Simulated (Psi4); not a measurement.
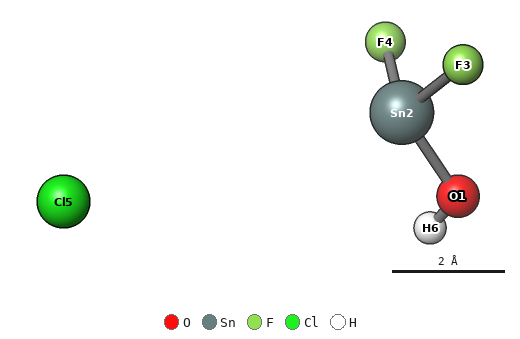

*The structure as given in the input (ball-and-stick view, seen at a tilt; atoms are numbered from 1 in the order of the input). Sticks mark near contacts.*

Bond lengths as drawn: F–Sn 1.88 to 1.89 Å, H–O 0.96 Å and O–Sn 1.92 Å.

**Single-point calculation of SnHClOF2 (part 1 of 2)**

The run: single-point calculation of SnHClOF2. Method and program: PBE/def2-SVP, UKS, dispersion D3(BJ) (Psi4 1.11).

The run did not end well.

**Input (clf2hosn.in)**
```
memory 1600 MB

molecule {
  0 1
  O     -1.16785075    -5.95017876     8.44726286
  Sn     0.18594905    -6.81869689     5.18975297
  F      3.45536422    -8.10522243     5.76460765
  F     -1.69565125    -9.48585634     3.73050645
  Cl     0.62247579     2.91131207    -3.29643825
  H     -2.77600768    -5.10603810     8.36449286
  units au
  symmetry c1
}

set {
  reference uks
  guess_mix true
  d_convergence 1e-06
  maxiter 100
  soscf true
  soscf_start_convergence 0.001
}

set reference uhf
set stability_analysis follow
set max_attempts 5
energy("scf/def2-SVP")
set reference uks
set stability_analysis none
set guess read
set guess_mix false

e_tot = energy("pbe-d3(bj)/def2-SVP")
print_variables()
```

Run as:
```bash
psi4 -n 1 clf2hosn.in clf2hosn.out
```

**What the program printed**
```
Psi4 1.11 release

   => Loading Basis Set <=

    Name: DEF2-SVP
    Role: ORBITAL
    Keyword: BASIS

    !!!  WARNING: ECP capability is in beta. Please check occupations closely.  !!!

         ---------------------------------------------------------
                                   SCF
                              UHF Reference
                        1 Threads,   1525 MiB Core
         ---------------------------------------------------------

  ==> Geometry <==

    Molecular point group: c1
    Full point group: C1

    Geometry (in Bohr), charge = 0, multiplicity = 1:

       Center              X                  Y                   Z               Mass
    ------------   -----------------  -----------------  -----------------  -----------------
         O           -1.434764257647    -0.469217988573     4.488035881171    15.994914619570
         SN          -0.080964457647    -1.337736118573     1.230525991171   119.902201630000
         F            3.188450712353    -2.624261658573     1.805380671171    18.998403162730
         F           -1.962564757647    -4.004895568573    -0.228720528829    18.998403162730
         CL           0.355562282353     8.392272841427    -7.255665228829    34.968852682000
         H           -3.042921187647     0.374922671427     4.405265881171     1.007825032230

  Running in c1 symmetry.

  Rotational constants: A =      0.09629  B =      0.01086  C =      0.01085 [cm^-1]
  Rotational constants: A =   2886.73572  B =    325.69412  C =    325.25266 [MHz]
  Nuclear repulsion =  270.426717289038379

  Charge       = 0
  Multiplicity = 1
  Electrons    = 66
  Nalpha       = 33
  Nbeta        = 33

  ==> Algorithm <==

  SCF Algorithm Type is DF.
  DIIS enabled.
  MOM disabled.
  Fractional occupation disabled.
  Guess Type is SAD.
  Energy threshold   = 1.00e-06
  Density threshold  = 1.00e-06
  Integral threshold = 1.00e-12

  ==> Primary Basis <==

  Basis Set: DEF2-SVP
    Blend: DEF2-SVP
    Number of shells: 39
    Number of basis functions: 91
    Number of Cartesian functions: 97
    Spherical Harmonics?: true
    Max angular momentum: 2

  Core potential: DEF2-SVP
    Number of shells: 4
    Number of ECP primitives: 18
    Number of ECP core electrons: 28
    Max angular momentum: 3

   => Loading Basis Set <=

    Name: (DEF2-SVP AUX)
    Role: JKFIT
    Keyword: DF_BASIS_SCF

  ==> Integral Setup <==

  DFHelper Memory: AOs need 0.032 GiB; user supplied 1.118 GiB.
  SCF_SUBTYPE=INCORE selected. In-core MEM_DF algorithm will be used.
  Using in-core AOs.

  ==> MemDFJK: Density-Fitted J/K Matrices <==

    J tasked:                   Yes
    K tasked:                   Yes
    wK tasked:                   No
    Memory [MiB]:              1144
    Algorithm:                 Core
    Schwarz Cutoff:           1E-12
    Mask sparsity (%):      25.9872
    Fitting Condition:        1E-10

   => Auxiliary Basis Set <=

  Basis Set: (DEF2-SVP AUX)
    Blend: DEF2-UNIVERSAL-JKFIT
    Number of shells: 165
    Number of basis functions: 595
    Number of Cartesian functions: 763
    Spherical Harmonics?: true
    Max angular momentum: 5

  Minimum eigenvalue in the overlap matrix is 3.0556603274E-02.
  Reciprocal condition number of the overlap matrix is 7.8917303079E-03.
    Using symmetric orthogonalization.

  ==> Pre-Iterations <==

  SCF Guess: Superposition of Atomic Densities via on-the-fly atomic UHF (no occupation information).

   -------------------------
    Irrep   Nso     Nmo
   -------------------------
     A         91      91
   -------------------------
    Total      91      91
   -------------------------

  ==> Iterations <==

                           Total Energy        Delta E     RMS |[F,P]|

   @DF-UHF iter SAD:  -943.75397790994873   -9.43754e+02   0.00000e+00
  Mixing beta HOMO/LUMO orbitals (33,34)
   @DF-UHF iter   1:  -946.28561451682128   -2.53164e+00   8.25301e-03 DIIS/ADIIS
   @DF-UHF iter   2:  -946.12430682381580    1.61308e-01   8.86712e-03 DIIS/ADIIS
   @DF-UHF iter   3:  -946.26229674433489   -1.37990e-01   8.34950e-03 DIIS/ADIIS
   @DF-UHF iter   4:  -946.51999360149944   -2.57697e-01   2.87223e-03 DIIS/ADIIS
   @DF-UHF iter   5:  -946.33677492516301    1.83219e-01   5.22074e-03 DIIS/ADIIS
   @DF-UHF iter   6:  -946.36666438446719   -2.98895e-02   4.48973e-03 DIIS/ADIIS
   @DF-UHF iter   7:  -946.52950880901017   -1.62844e-01   2.73300e-03 DIIS/ADIIS
   @DF-UHF iter   8:  -946.53447889978054   -4.97009e-03   2.55104e-03 DIIS/ADIIS
   @DF-UHF iter   9:  -946.57905898284082   -4.45801e-02   1.89855e-03 DIIS/ADIIS
   @DF-UHF iter  10:  -946.57424123435669    4.81775e-03   1.81900e-03 DIIS/ADIIS
[... 50 lines of further cycles ...]
   @DF-UHF iter  61:  -946.80007075297021   -2.07165e-08   1.08438e-06 SOSCF, nmicro=5
   @DF-UHF iter  62:  -946.80007077334528   -2.03751e-08   1.03702e-06 SOSCF, nmicro=5
   @DF-UHF iter  63:  -946.80007079338202   -2.00367e-08   1.07309e-06 SOSCF, nmicro=5
   @DF-UHF iter  64:  -946.80007081309486   -1.97128e-08   1.02787e-06 SOSCF, nmicro=5
   @DF-UHF iter  65:  -946.80007083249075   -1.93959e-08   1.06054e-06 SOSCF, nmicro=5
   @DF-UHF iter  66:  -946.80007085157649   -1.90857e-08   1.01750e-06 SOSCF, nmicro=5
   @DF-UHF iter  67:  -946.80007087036222   -1.87857e-08   1.04700e-06 SOSCF, nmicro=5
   @DF-UHF iter  68:  -946.80007088885577   -1.84936e-08   1.00616e-06 SOSCF, nmicro=5
   @DF-UHF iter  69:  -946.80007090705976   -1.82040e-08   1.03275e-06 SOSCF, nmicro=5
   @DF-UHF iter  70:  -946.80007092498829   -1.79285e-08   9.94141e-07 SOSCF, nmicro=conv
  Energy and wave function converged.

    Negative totally symmetric eigenvalue detected: -0.000000
    Wavefunction unstable!
    Lowest UHF->UHF stability eigenvalues:
       A -0.000000

    Rotating orbitals by 0.5 * pi / 2 radians along unstable eigenvector.
    Running SCF again with the rotated orbitals.
   @DF-UHF iter  71:  -946.75967415906132   -9.46760e+02   2.69665e-03 SOSCF, nmicro=5
   @DF-UHF iter  72:  -946.79999678671822   -4.03226e-02   1.65681e-04 DIIS/ADIIS
   @DF-UHF iter  73:  -946.80006239743716   -6.56107e-05   5.09161e-05 SOSCF, nmicro=5
   @DF-UHF iter  74:  -946.80007034074151   -7.94330e-06   6.24401e-07 SOSCF, nmicro=5
   @DF-UHF iter  75:  -946.80007034704954   -6.30803e-09   7.73562e-07 SOSCF, nmicro=conv
    Negative totally symmetric eigenvalue detected: -0.000002
    Wavefunction unstable!
    Lowest UHF->UHF stability eigenvalues:
       A -0.000002

    Negative eigenvalue similar to previous one, wavefunction
    likely to be in the same minimum.
    Modifying FOLLOW_STEP_SCALE to 0.7.
    Rotating orbitals by 0.7 * pi / 2 radians along unstable eigenvector.
    Running SCF again with the rotated orbitals.
   @DF-UHF iter  76:  -946.71159790062859   -9.46712e+02   3.95561e-03 SOSCF, nmicro=5
   @DF-UHF iter  77:  -946.79996380960938   -8.83659e-02   1.34455e-04 DIIS/ADIIS
   @DF-UHF iter  78:  -946.80005393041733   -9.01208e-05   3.92746e-05 SOSCF, nmicro=5
   @DF-UHF iter  79:  -946.80006290441202   -8.97399e-06   1.97180e-07 SOSCF, nmicro=5
   @DF-UHF iter  80:  -946.80006290779909   -3.38707e-09   8.79787e-07 SOSCF, nmicro=conv
    Negative totally symmetric eigenvalue detected: -0.000019
    Wavefunction unstable!
    Lowest UHF->UHF stability eigenvalues:
       A -0.000019

    Negative eigenvalue similar to previous one, wavefunction
    likely to be in the same minimum.
    Modifying FOLLOW_STEP_SCALE to 0.8999999999999999.
    Rotating orbitals by 0.8999999999999999 * pi / 2 radians along unstable eigenvector.
    Running SCF again with the rotated orbitals.
   @DF-UHF iter  81:  -946.68584716481178   -9.46686e+02   4.49501e-03 SOSCF, nmicro=5
   @DF-UHF iter  82:  -946.79913507488573   -1.13288e-01   6.40705e-04 DIIS/ADIIS
   @DF-UHF iter  83:  -946.80000914317964   -8.74068e-04   1.14405e-04 SOSCF, nmicro=5
   @DF-UHF iter  84:  -946.80006843393676   -5.92908e-05   1.41961e-06 SOSCF, nmicro=5
   @DF-UHF iter  85:  -946.80006844243997   -8.50321e-09   7.76704e-07 SOSCF, nmicro=conv
    Negative totally symmetric eigenvalue detected: -0.000005
    Wavefunction unstable!
    Lowest UHF->UHF stability eigenvalues:
       A -0.000005

    Negative eigenvalue similar to previous one, wavefunction
    likely to be in the same minimum.
    Modifying FOLLOW_STEP_SCALE to 1.0999999999999999.
    Rotating orbitals by 1.0999999999999999 * pi / 2 radians along unstable eigenvector.
    Running SCF again with the rotated orbitals.
   @DF-UHF iter  86:  -946.68257497597756   -9.46683e+02   4.57048e-03 SOSCF, nmicro=5
   @DF-UHF iter  87:  -946.79989499743192   -1.17320e-01   1.93876e-04 DIIS/ADIIS
   @DF-UHF iter  88:  -946.80004880161903   -1.53804e-04   4.98993e-05 SOSCF, nmicro=5
   @DF-UHF iter  89:  -946.80006345852360   -1.46569e-05   4.98496e-07 SOSCF, nmicro=5
   @DF-UHF iter  90:  -946.80006346102414   -2.50054e-09   6.53187e-07 SOSCF, nmicro=conv
    Negative totally symmetric eigenvalue detected: -0.000014
    Wavefunction unstable!
    Lowest UHF->UHF stability eigenvalues:
       A -0.000014

    Negative eigenvalue similar to previous one, wavefunction
    likely to be in the same minimum.
    Modifying FOLLOW_STEP_SCALE to 1.2999999999999998.
    Rotating orbitals by 1.2999999999999998 * pi / 2 radians along unstable eigenvector.
    Running SCF again with the rotated orbitals.
Did not take a SOSCF step, using normal convergence methods
   @DF-UHF iter  91:  -946.64427620158074   -9.46644e+02   5.23955e-03 DIIS/ADIIS
   @DF-UHF iter  92:  -946.78527634381237   -1.41000e-01   1.56745e-03 DIIS/ADIIS
   @DF-UHF iter  93:  -946.79994819527894   -1.46719e-02   1.36857e-04 DIIS/ADIIS
   @DF-UHF iter  94:  -946.80007253235726   -1.24337e-04   2.46029e-05 SOSCF, nmicro=5
   @DF-UHF iter  95:  -946.80007743456758   -4.90221e-06   1.80790e-07 SOSCF, nmicro=5
   @DF-UHF iter  96:  -946.80007744866305   -1.40955e-08   1.05558e-06 SOSCF, nmicro=5
   @DF-UHF iter  97:  -946.80007746258343   -1.39204e-08   1.59133e-07 SOSCF, nmicro=conv
    Wavefunction stable under totally symmetric rotations.
    Lowest totally symmetric eigenvalue: 0.000012
    Lowest UHF->UHF stability eigenvalues:
       A 0.000012

    Stability analysis over.

  ==> Post-Iterations <==

   @Spin Contamination Metric:   1.015943942E+00
   @S^2 Expected:                0.000000000E+00
   @S^2 Observed:                1.015943942E+00
   @S   Expected:                0.000000000E+00
   @S   Observed:                0.000000000E+00

    Orbital Energies [Eh]
    ---------------------

    Alpha Occupied:

       1A   -104.831985     2A    -26.254740     3A    -26.253944
       4A    -20.584212     5A    -10.592774     6A     -8.065674
       7A     -8.065666     8A     -8.049226     9A     -5.939797
      10A     -4.132490    11A     -4.128158    12A     -4.126904
      13A     -1.539530    14A     -1.532752    15A     -1.424480
      16A     -1.395722    17A     -1.395041    18A     -1.389637
      19A     -1.369954    20A     -1.302373    21A     -1.008081
      22A     -0.750040    23A     -0.679875    24A     -0.650173
      25A     -0.635566    26A     -0.625199    27A     -0.618229
      28A     -0.607873    29A     -0.581183    30A     -0.535451
      31A     -0.476442    32A     -0.476148    33A     -0.400057

    Alpha Virtual:
```

Time and hardware: the Psi4 run behind this (6 atoms in its input) lasted 2.2 min of wall time on one thread of AMD EPYC 7R43 (Zen 3). The host was shared with other jobs, which can slow a run.
